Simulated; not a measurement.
# 3-layer 1T-MgI2 (AA) in a perpendicular field

Aim: how the 3-layer 1T-MgI2 (AA) screens a field along its normal, and what the field does to its bands. A positive field points along +c.

Calculated with an electronic-structure code; plane-wave DFT, PBE-D4, built-in PAW, in the first sound run; inputs show where later runs differ.

### Step 1. Starting point

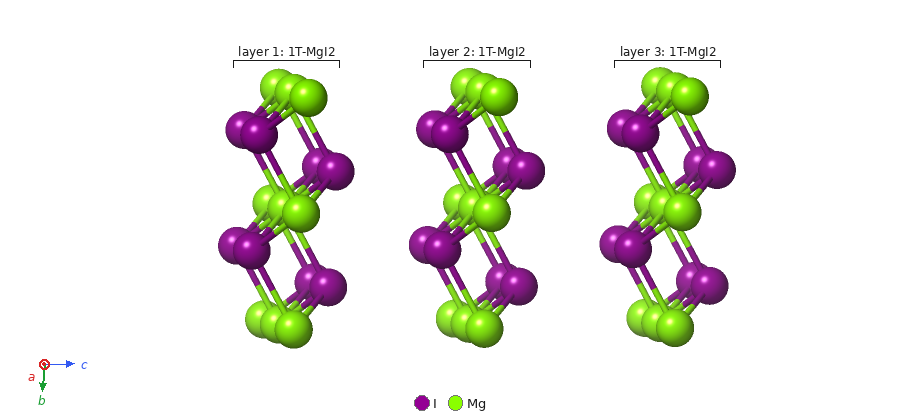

Start, viewed from the side, with the c axis across the page; iodine purple, magnesium green. 2×2×1 cells are drawn. Some periodic images of atoms are drawn too.

The cell holds 9 atoms: 6 I and 3 Mg. Its edges and angles: a = 4.200 Å, b = 4.200 Å, c = 59.776 Å, α = 90.0°, β = 90.0°, γ = 120.0°. Regions: layer 1: 1T-MgI2, 3 atoms (2 I and 1 Mg); layer 2: 1T-MgI2, 3 atoms (2 I and 1 Mg); layer 3: 1T-MgI2, 3 atoms (2 I and 1 Mg). Vacuum lies along c.

Structure file:

```cif
data_structure
_symmetry_space_group_name_H-M 'P 1'
_symmetry_Int_Tables_number 1
_cell_length_a 4.2000
_cell_length_b 4.2000
_cell_length_c 59.7763
_cell_angle_alpha 90.000
_cell_angle_beta 90.000
_cell_angle_gamma 120.000
_cell_volume 913.18
loop_
_atom_site_label
_atom_site_type_symbol
_atom_site_fract_x
_atom_site_fract_y
_atom_site_fract_z
_atom_site_occupancy
I1 I 0.66667 0.33333 0.37975 1
Mg2 Mg 0.00000 0.00000 0.40143 1
I3 I 0.33333 0.66667 0.42311 1
I4 I 0.66667 0.33333 0.47832 1
Mg5 Mg 0.00000 0.00000 0.50000 1
I6 I 0.33333 0.66667 0.52168 1
I7 I 0.66667 0.33333 0.57689 1
Mg8 Mg 0.00000 0.00000 0.59857 1
I9 I 0.33333 0.66667 0.62025 1
```

### Step 2. Relaxing the slab

The starting cell is a guess, so the in-plane lattice and the atoms are relaxed first, with the slab cut off from its images along the normal.

input.yaml

```yaml
crystal:
  lattice:
    - [4.2, 0.0, 0.0]
    - [-2.1, 3.6373066959, 0.0]
    - [0.0, 0.0, 59.7763107545]
  atoms:
    - { symbol: I, position: [0.6666666667, 0.3333333333, 0.3797490965] }
    - { symbol: Mg, position: [0.0, 0.0, 0.4014307923] }
    - { symbol: I, position: [0.3333333333, 0.6666666667, 0.4231124883] }
    - { symbol: I, position: [0.6666666667, 0.3333333333, 0.4783183041] }
    - { symbol: Mg, position: [0.0, 0.0, 0.5] }
    - { symbol: I, position: [0.3333333333, 0.6666666667, 0.5216816959] }
    - { symbol: I, position: [0.6666666667, 0.3333333333, 0.5768875117] }
    - { symbol: Mg, position: [0.0, 0.0, 0.5985692077] }
    - { symbol: I, position: [0.3333333333, 0.6666666667, 0.6202509035] }
  periodic: [true, true, false]
kpoints:
  mp_grid: { grid: [12, 12, 1] }
hamiltonian:
  xc: pbe
  dispersion: d4
scf:
  occupations: { method: fermi_dirac, width: 0.05 }
  convergence: { dr2_threshold: 1.0e-09 }
relax:
  f_tol: 0.004
  max_steps: 90
  cell: {}
output:
  write_potential: true
  write_density: true
  volumetric_format: npy
```

Launch:

```sh
$ dft run input.yaml --threads 4 --pin off --max-ram 12288MiB --backend cpu --events-out ev --progress --plain --runs-dir out
```

Numbers of over 12 decimals in the logs are rounded to 6 here.

The program printed:

```text
Warning: relax.cell: scf.convergence.dr2_threshold = 1e-9 eV is looser than the 1.51462999822e-10 eV advised for a relaxation that steers and ends on the stress (1e-10 eV for each atom of the cell: 9, times the square of relax.cell.stress_2d_tol = 0.05 N/m over 24.4 Å (the atoms' height at the walk's start and 5 Å past either face), 2.051e-2 GPa, over a crystal's default 0.05). What an SCF threshold leaves in a stress goes as its square root, and in the free energy as the threshold itself, and one threshold admits the most on a small cell: [figures from the program's tests cut] Set scf.convergence.dr2_threshold to 1.51462999822e-10 eV or tighter. [rest of the remark cut]
Engine: dft, aarch64-unknown-linux-gnu
Pseudopotentials: kind: paw
Pseudopotential: I, paw, valence charge 17, recommended cutoff 420 eV (normal), I.paw
Pseudopotential: Mg, paw, valence charge 10, recommended cutoff 420 eV (normal), Mg.paw
Functional definition: PBE
  parameter kappa = 0.804
  parameter beta = 0.066725
  exchange = pbe_x(kappa = kappa, mu = beta*pi^2/3)
  correlation = pbe_c(beta = beta)
Crystal: 9 atoms, lattice volume = 913.184 Å³
Basis set: ecut = 420 eV, 17557 PW (Γ), exchange–correlation on 60×60×800 points (8 copies of the dense FFT grid, shifted against one another)
Bands: 80, of which v1, the nominal top of the filled ones, is band 66 counted from 1 (65 counted from 0)
Symmetry: 12 space group operations
Space group: P-3m1 (ITA 164), of the structure as read, at distance tolerance 9.7e-5 Å
k-points: 19 of 144
Non-local potential: I, projectors of the file, l = 0: 2, l = 1: 2, l = 2: 2, l = 3: 2
Non-local potential: Mg, projectors of the file, l = 0: 3, l = 1: 2, l = 2: 1
PAW form: soft (Blöchl's): semilocal exchange-correlation on the pseudo side does not see the compensation charge
PAW one-centre angular grid: I, 590 points (default); XC on 64 Gauss nodes
PAW one-centre angular grid: Mg, 110 points (default); XC on 64 Gauss nodes
Initial density: superposition of atomic densities (neutral atoms: chi_scale 0, normalization atom), corrected by the library's trained network
Initial wavefunctions: pseudopotential atomic-orbital guess
Functional: x = pbe(κ = 0.804, μ = 0.219515), c = pbe(β = 0.066725)
SCF iter   1: F=—  HF=-50858.526845 eV  |F-HF|=—  |Δ(HF+E_count)|=         —  Δρ=4.25e-4  dr2=3.77e-3  ethr=1.77e-3  ⟨swp⟩=19.9  Hψ=10834  notcnv=0  defer=40
preconditioner: auto → Resta (q_TF=auto, 1.976 Å⁻¹)  ε∞=1.7  [insulator: Δε(μ)=2.844 eV  Ē_g=10.529 eV  σ=0.050 eV  W_gap=1.00  n_scr=150 (ndim 8)  ℏωp=8.5 eV  f_vac=0.698  D(μ)=0.00/eV (n_scr^D=0)  ε∞_Penn≈1.7  vacuum switching on, ρ_ref=8.0e-3 e/Å³]
SCF iter   2: F=—  HF=-50858.521404 eV  |F-HF|=—  |Δ(HF+E_count)|=   5.44e-3  Δρ=2.14e-4  dr2=7.37e-4  ethr=2.86e-6  ⟨swp⟩=4.1  Hψ=3858  notcnv=0  defer=143
SCF iter   3: F=—  HF=-50858.521928 eV  |F-HF|=—  |Δ(HF+E_count)|=   5.23e-4  Δρ=1.06e-4  dr2=1.97e-4  ethr=5.58e-7  ⟨swp⟩=3.1  Hψ=1997  notcnv=0  defer=143
SCF iter   4: F=—  HF=-50858.522191 eV  |F-HF|=—  |Δ(HF+E_count)|=   2.63e-4  Δρ=3.54e-5  dr2=5.43e-5  ethr=1.49e-7  ⟨swp⟩=3.1  Hψ=2219  notcnv=0  defer=143
SCF iter   5: F=—  HF=-50858.522148 eV  |F-HF|=—  |Δ(HF+E_count)|=   4.25e-5  Δρ=1.24e-5  dr2=1.38e-6  ethr=4.11e-8  ⟨swp⟩=2.9  Hψ=1901  notcnv=0  defer=143
SCF iter   6: F=—  HF=-50858.521774 eV  |F-HF|=—  |Δ(HF+E_count)|=   3.74e-4  Δρ=4.70e-6  dr2=2.28e-7  ethr=1.04e-9  ⟨swp⟩=3.0  Hψ=3091  notcnv=0  defer=145
SCF iter   7: F=—  HF=-50858.521774 eV  |F-HF|=—  |Δ(HF+E_count)|=   1.35e-7  Δρ=1.55e-6  dr2=1.64e-8  ethr=1.72e-10  ⟨swp⟩=3.0  Hψ=2980  notcnv=0  defer=146
SCF iter   8: F=—  HF=-50858.521774 eV  |F-HF|=—  |Δ(HF+E_count)|=   1.02e-7  Δρ=6.14e-7  dr2=7.80e-9  ethr=1.24e-11  ⟨swp⟩=3.3  Hψ=3023  notcnv=0  defer=147
SCF iter   9: F=-50858.521774 eV  HF=-50858.521774 eV  |F-HF|=6.64e-9  |Δ(HF+E_count)|=   2.27e-9  Δρ=1.93e-7  dr2=2.22e-10  ethr=1.00e-12  ⟨swp⟩=9.6  Hψ=10361  notcnv=0
SCF 1 converged in 9 iterations: F = -50858.521774 eV  dr2 = 2.22e-10
  greatest PAW one-centre occupation: 1.000 electrons in one spin orbital (limit 2), on the Mg atom at site 4 (counted from 0), in its partial waves of l = 0
relax step   1: F+E_penalty+E_count = -50858.52177445 eV  Δ(F+E_penalty+E_count) = +0.000e0 eV  max|allowed force component| = 2.316e0 eV/Å  Δτ_max = 0.0000 Å  P = +12.570 N/m  Ω = 913.184 Å³  fix = [c, alpha, beta]  reactions: c +0.000 N/m  (9 SCF iters, accepted)
Crystal: 9 atoms, lattice volume = 927.271 Å³
Basis set: ecut = 420 eV, 18049 PW (Γ), exchange–correlation on 60×60×800 points (8 copies of the dense FFT grid, shifted against one another)
Initial density: handed on by an earlier stage of this run
Initial wavefunctions: those handed on with the density
iter 1 solved again at ethr=7.71e-5 eV; its pass at ethr=3.10e-3 eV (dr2=1.02e-1 eV) is discarded
SCF iter   1: F=—  HF=-50860.242071 eV  |F-HF|=—  |Δ(HF+E_count)|=         —  Δρ=2.97e-3  dr2=9.45e-2  ethr=7.71e-5  ⟨swp⟩=6.5  Hψ=10820  notcnv=0  defer=5
preconditioner: auto → Resta (q_TF=auto, 1.971 Å⁻¹)  ε∞=1.7  [insulator: Δε(μ)=3.034 eV  Ē_g=10.268 eV  σ=0.050 eV  W_gap=1.00  n_scr=150 (ndim 8)  ℏωp=8.4 eV  f_vac=0.692  D(μ)=0.00/eV (n_scr^D=0)  ε∞_Penn≈1.7  vacuum switching on, ρ_ref=7.6e-3 e/Å³]
SCF iter   2: F=—  HF=-50860.225606 eV  |F-HF|=—  |Δ(HF+E_count)|=   1.65e-2  Δρ=1.52e-3  dr2=1.33e-2  ethr=7.16e-5  ⟨swp⟩=5.3  Hψ=2593  notcnv=0  defer=24
SCF iter   3: F=—  HF=-50860.225244 eV  |F-HF|=—  |Δ(HF+E_count)|=   3.62e-4  Δρ=5.96e-4  dr2=3.00e-3  ethr=1.01e-5  ⟨swp⟩=3.8  Hψ=3401  notcnv=0  defer=45
SCF iter   4: F=—  HF=-50860.225678 eV  |F-HF|=—  |Δ(HF+E_count)|=   4.33e-4  Δρ=1.37e-4  dr2=8.33e-4  ethr=2.27e-6  ⟨swp⟩=3.2  Hψ=2230  notcnv=0  defer=46
SCF iter   5: F=—  HF=-50860.225578 eV  |F-HF|=—  |Δ(HF+E_count)|=   9.95e-5  Δρ=5.41e-5  dr2=5.62e-5  ethr=6.31e-7  ⟨swp⟩=3.1  Hψ=2178  notcnv=0  defer=46
SCF iter   6: F=—  HF=-50860.225554 eV  |F-HF|=—  |Δ(HF+E_count)|=   2.38e-5  Δρ=1.80e-5  dr2=2.52e-6  ethr=4.26e-8  ⟨swp⟩=3.0  Hψ=2230  notcnv=0  defer=46
SCF iter   7: F=—  HF=-50860.225176 eV  |F-HF|=—  |Δ(HF+E_count)|=   3.79e-4  Δρ=4.61e-6  dr2=3.98e-7  ethr=1.91e-9  ⟨swp⟩=3.0  Hψ=2625  notcnv=0  defer=67
SCF iter   8: F=—  HF=-50860.225176 eV  |F-HF|=—  |Δ(HF+E_count)|=   9.12e-8  Δρ=1.34e-6  dr2=1.44e-8  ethr=3.01e-10  ⟨swp⟩=3.2  Hψ=2425  notcnv=0  defer=67
SCF iter   9: F=—  HF=-50860.225176 eV  |F-HF|=—  |Δ(HF+E_count)|=   2.54e-8  Δρ=5.14e-7  dr2=1.52e-9  ethr=1.09e-11  ⟨swp⟩=3.0  Hψ=2777  notcnv=0  defer=67
[...]
relax step   8: F+E_penalty+E_count = -50860.83724262 eV  Δ(F+E_penalty+E_count) = -7.349e-3 eV  max|allowed force component| = 1.235e-2 eV/Å  Δτ_max = 0.1228 Å  P = +0.222 N/m  Ω = 881.764 Å³  energy of the carried Pulay correction = +9.434e-4 eV  fix = [c, alpha, beta]  reactions: c +0.000 N/m  (9 SCF iters, accepted)
relax step   9: F+E_penalty+E_count = -50860.83795934 eV  Δ(F+E_penalty+E_count) = -7.167e-4 eV  max|allowed force component| = 2.406e-2 eV/Å  Δτ_max = 0.0476 Å  P = +0.088 N/m  Ω = 884.260 Å³  energy of the carried Pulay correction = +8.673e-4 eV  fix = [c, alpha, beta]  reactions: c +0.000 N/m  (8 SCF iters, accepted)
relax step  10: F+E_penalty+E_count = -50860.83815075 eV  Δ(F+E_penalty+E_count) = -1.914e-4 eV  max|allowed force component| = 1.046e-2 eV/Å  Δτ_max = 0.0058 Å  P = -0.065 N/m  Ω = 884.595 Å³  energy of the carried Pulay correction = +8.571e-4 eV  fix = [c, alpha, beta]  reactions: c -0.000 N/m  (7 SCF iters, accepted)
relax step  11: F+E_penalty+E_count = -50860.83821430 eV  Δ(F+E_penalty+E_count) = -6.355e-5 eV  max|allowed force component| = 2.416e-4 eV/Å  Δτ_max = 0.0020 Å  P = -0.002 N/m  Ω = 884.232 Å³  energy of the carried Pulay correction = +8.681e-4 eV  fix = [c, alpha, beta]  reactions: c -0.000 N/m  (6 SCF iters, accepted)
Initial wavefunctions: pseudopotential atomic-orbital guess (no wavefunctions were taken with the density)
iter 1 solved again at ethr=3.14e-6 eV; its pass at ethr=3.10e-3 eV (dr2=4.14e-3 eV) is discarded
SCF iter   1: F=—  HF=-50860.837302 eV  |F-HF|=—  |Δ(HF+E_count)|=         —  Δρ=1.21e-5  dr2=2.57e-7  ethr=3.14e-6  ⟨swp⟩=7.2  Hψ=14934  notcnv=0  defer=6
eigensolver tolerance schedule: the retry pair's looser diagonalisation over-reported the residual by 16103.19 of it (diagonalisation noise at an unbounded share of the residual, at the tolerance the schedule requests for it); recorded, not acted on — ethr = c·dr2/N_el stays at c = 1.0e-1
preconditioner: auto → Resta (q_TF=auto, 1.987 Å⁻¹)  ε∞=1.7  [insulator: Δε(μ)=3.596 eV  Ē_g=10.051 eV  σ=0.050 eV  W_gap=1.00  n_scr=138 (ndim 8)  ℏωp=8.7 eV  f_vac=0.656  D(μ)=0.00/eV (n_scr^D=0)  ε∞_Penn≈1.7  vacuum switching on, ρ_ref=7.3e-3 e/Å³]
SCF iter   2: F=—  HF=-50860.837324 eV  |F-HF|=—  |Δ(HF+E_count)|=   2.12e-5  Δρ=5.15e-6  dr2=4.43e-8  ethr=1.95e-10  ⟨swp⟩=5.8  Hψ=4945  notcnv=0  defer=4
SCF iter   3: F=—  HF=-50860.837324 eV  |F-HF|=—  |Δ(HF+E_count)|=   7.29e-8  Δρ=1.52e-6  dr2=1.21e-8  ethr=3.36e-11  ⟨swp⟩=4.0  Hψ=3167  notcnv=0  defer=4
SCF iter   4: F=—  HF=-50860.837324 eV  |F-HF|=—  |Δ(HF+E_count)|=   6.50e-9  Δρ=4.88e-7  dr2=6.13e-9  ethr=9.15e-12  ⟨swp⟩=3.7  Hψ=3240  notcnv=0  defer=4
SCF iter   5: F=-50860.837324 eV  HF=-50860.837324 eV  |F-HF|=1.40e-9  |Δ(HF+E_count)|=  6.11e-10  Δρ=8.05e-8  dr2=9.51e-11  ethr=1.00e-12  ⟨swp⟩=29.2  Hψ=11857  notcnv=0
the search or the solves at the SCF's close seem to have found levels that the self-consistency loop had missed (the run counts 1). By its estimate they hold under 1e-12 electrons; where the run keeps them, the occupations were computed again with them
SCF 12 converged in 5 iterations: F = -50860.837324 eV  dr2 = 9.51e-11
relax step  12: F+E_penalty+E_count = -50860.83732377 eV  Δ(F+E_penalty+E_count) = +8.905e-4 eV  max|allowed force component| = 2.402e-4 eV/Å  Δτ_max = 0.0000 Å  P = -0.001 N/m  Ω = 884.232 Å³  fix = [c, alpha, beta]  reactions: c -0.000 N/m  stress off target by 9.95e-4 N/m on what of the cell is left free  SCF on the basis re-selected at this cell (its energy is not comparable with the rows above)  (5 SCF iters)
basis re-selected at this cell: Δ(F+E_penalty+E_count) = +8.905e-4 eV, ΔP = +0.001 N/m vs the last step (what re-selecting the basis moved, of the pressure what is left beyond the Pulay correction that the steps carried, after the strain that the cell walked since its last selection, with what the two solves' SCF thresholds leave and, on support functions, any second-order correction that the steps lacked; it is no m [...]
WARN: The output density's exchange-correlation potential varies sharply where the density is thin. Do not read a vacuum level from v_tot or v_xc, or from such a field of the output density. On a cell that repeats whose density bears no net charge and no dipole along the vacuum's axis use v_es (v_loc + v_h of the components); under efield.dipole_correction with no amplitude use v_es + v_field, which holds any externa [...]
SCF converged after 5 iterations
Free energy (F): -50860.837324 eV
Harris-Foulkes:  -50860.837324 eV  (|F-HF|=1.40e-9)
Internal energy: -50860.837324 eV  (E = F + TS)
E sigma→0 (E₀):  -50860.837324 eV
Fermi energy:    -4.514839 eV
--- Per-component energies (eV) ---
  E_band       = -4849.867613
  E_kinetic    = 1362.321929
  E_local      = -896793.221761  (includes V_loc(G=0)·N_el)
  E_nonlocal   = -256.850780
  E_hartree    = 447156.860665
  E_xc         = -855.959193
  E_vxc        = -884.681627  (∫ρ·V_xc dr)
  E_paw        = -29778.832913  (= ΣΔE_a)
  E_vpaw       = -2591.161019  (= ΣTr[D̂ρ^β])
  E_aug_tail   = -0.000094  (compensation charges beyond the density's cutoff)
  E_ewald      = 428307.340236
  E_disp       = -2.495412  (pairwise vdW)
  E_smearing   = -0.000000  (= −TS)
  E_closure    = -0.000000  (closes the sum)
  Σ components = -50860.837324   (vs F -50860.837324, Δ=0.00e0)
--- Forces (eV/Å), atoms counted from 1 ---
  atom   1  I      0.00000000    -0.00000000    -0.00006854
  atom   2  Mg     0.00000000     0.00000000     0.00008567
  atom   3  I      0.00000000     0.00000000    -0.00024019
  atom   4  I     -0.00000000    -0.00000000     0.00012031
  atom   5  Mg     0.00000000     0.00000000     0.00000000
  atom   6  I     -0.00000000     0.00000000    -0.00012031
  atom   7  I      0.00000000    -0.00000000     0.00024019
  atom   8  Mg     0.00000000    -0.00000000    -0.00008567
  atom   9  I      0.00000000     0.00000000     0.00006854
  max |Σ_I F_I| component: 2.31e-18 eV/Å
--- 2D stress c σ (N/m, compression-positive) ---
       -0.000995       0.000000       0.000000
       -0.000000      -0.000995      -0.000000
        0.000000      -0.000000      -0.000000
  P = ½ c Tr σ = -0.0010 N/m
--- Band table (eV; the first three rows and the last of 19) ---
  k-point 0: bands = [... 62 lower, -6.3599, -6.3599, -6.3330, -6.3330, -2.4342, -2.1278, -1.7352 (-1.7352°), -1.4418 (-1.4418°), ... 10 higher]
  k-point 1: bands = [... 62 lower, -6.4320, -6.4296, -6.3765, -6.3423, -2.1344, -1.8878 (-1.8878°), -1.5627 (-1.5627°), -1.1439 (-1.1439°), ... 10 higher]
  k-point 2: bands = [... 62 lower, -6.5220, -6.4947, -6.4511, -6.4026, -1.6676 (-1.6676°), -1.5870 (-1.5870°), -1.4711 (-1.4711°), -0.8531 (-0.8531°), ... 10 higher]
  k-point 18: bands = [... 62 lower, -7.1639, -7.1639, -6.9270, -6.9270, -2.2767, -1.9528, -1.5983, -0.3763, ... 10 higher]
  ° read free of the cell's end (the report's vacuum.weakly_bound_levels)
--- Relaxed structure (11 steps of the walk, 11 accepted, 1 SCFs on fresh bases) ---
  F+E_penalty+E_count = -50860.83732377 eV   max|allowed force component| = 2.402e-4 eV/Å   (the final SCF, on the basis selected at the relaxed cell)
  cell:  # Å, volume = 884.2323 Å³
    - [4.132885, 0, 0]
    - [-2.066442, 3.579183, 0]
    - [0, 0, 59.7763107545]
  atoms:
    - { symbol: I, position: [0.666667, 0.333333, 0.357409] }
    - { symbol: Mg, position: [-4.852722882387356e-18, -9.705445764774713e-18, 0.385473] }
    - { symbol: I, position: [0.333333, 0.666667, 0.413506] }
    - { symbol: I, position: [0.666667, 0.333333, 0.471982] }
    - { symbol: Mg, position: [0, 0, 0.5] }
    - { symbol: I, position: [0.333333, 0.666667, 0.528018] }
    - { symbol: I, position: [0.666667, 0.333333, 0.586494] }
    - { symbol: Mg, position: [4.8527228823873555e-18, 9.705445764774711e-18, 0.614527] }
    - { symbol: I, position: [0.333333, 0.666667, 0.642591] }
```

Run time: 4.4 min. Hardware: 4 threads of Arm Neoverse V1, shared host; peak memory 2.3 GiB.

The steps of the relaxation:

| step | energy less that of the first step (eV) | largest force component (eV/Å) | volume (Å³) |
| --- | --- | --- | --- |
| 1 | 0.0000 | 2.3163 | 913.18 |
| 2 | -1.7034 | 0.8400 | 927.27 |
| 3 | -1.9643 | 0.3683 | 928.62 |
| 4 | -2.0972 | 0.1567 | 925.47 |
| 5 | -2.2047 | 0.0935 | 912.40 |
| 6 | -2.2725 | 0.0574 | 896.75 |
| 7 | -2.3081 | 0.0421 | 886.21 |
| 8 | -2.3155 | 0.0124 | 881.76 |
| 9 | -2.3162 | 0.0241 | 884.26 |
| 10 | -2.3164 | 0.0105 | 884.59 |
| 11 | -2.3164 | 0.0002 | 884.23 |
| 12* | -2.3155 | 0.0002 | 884.23 |

Relaxation steps marked * repeat the geometry before them on a plane-wave basis chosen anew for their cell, so energy and pressure can jump there.

Forces are held to the 12 operations that the run works with; a distortion that breaks them can't arise in this run.

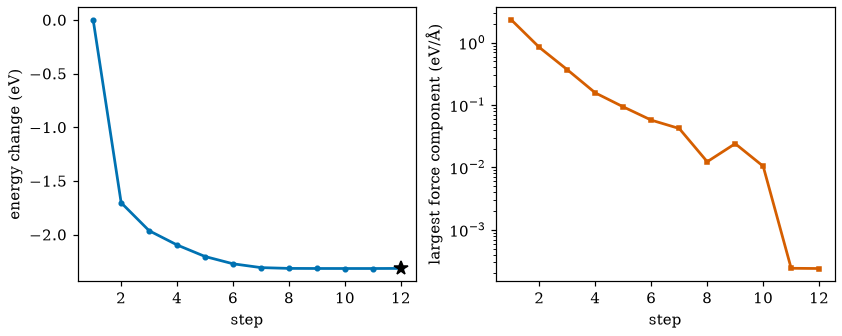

Energy and largest force along the relaxation. Stars mark steps on a basis chosen anew.

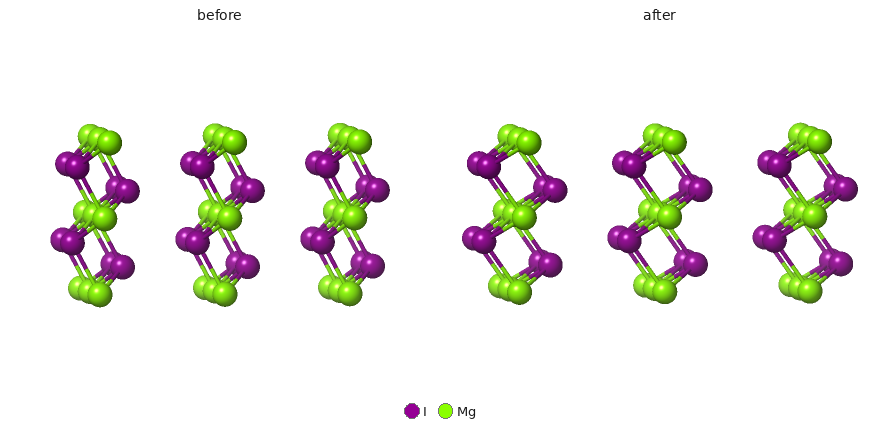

The structure before and after the relaxation, drawn at the same scale.

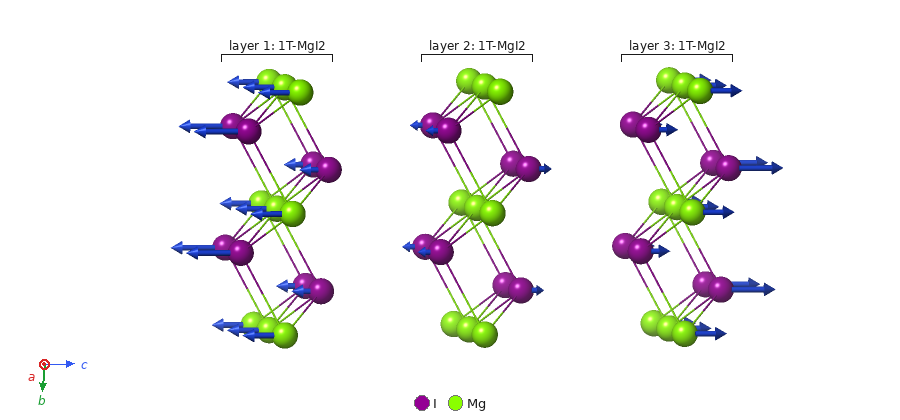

Displacements in the relaxation, scaled, measured against the changing cell; the longest in the cell stands for 1.34 Å. 2×2×1 cells are drawn. Some periodic images of atoms are drawn too.

| cell as run | before | after | change |
| --- | --- | --- | --- |
| a (Å) | 4.200 | 4.133 | -1.6 % |
| b (Å) | 4.200 | 4.133 | -1.6 % |

The atoms that moved most (Å, along periodic axes as changes of fractional coordinates times the final cell, across vacuum about the mean position):

| atom | dx | dy | dz | length |
| --- | --- | --- | --- | --- |
| I1 | 0.000 | 0.000 | -1.335 | 1.335 |
| I9 | 0.000 | 0.000 | 1.335 | 1.335 |
| Mg2 | 0.000 | 0.000 | -0.954 | 0.954 |
| Mg8 | 0.000 | 0.000 | 0.954 | 0.954 |
| I3 | 0.000 | 0.000 | -0.574 | 0.574 |
| I7 | 0.000 | 0.000 | 0.574 | 0.574 |
| I4 | 0.000 | 0.000 | -0.379 | 0.379 |
| I6 | 0.000 | 0.000 | 0.379 | 0.379 |

This step gave:

- gap on the k-mesh: 3.596 eV

The lattice constant a goes from 4.200 to 4.133 Å.

[end of part 1 of 4]

[Logs are printed without paths, hosts, clocks, repeated set-up lines and the standing remarks that a program may print on its own settings, such as how far it seeks lower states.]

[Hosts, paths, dates, database ids (printed as entryN), source tags and the programs' standing remarks are cut or masked in the printed files.]

[Maps of the electrostatic potential energy from the program leave out the sawtooth potential of an applied field or a dipole correction, so their vacuum need not be flat; planar profiles and work functions include it.]
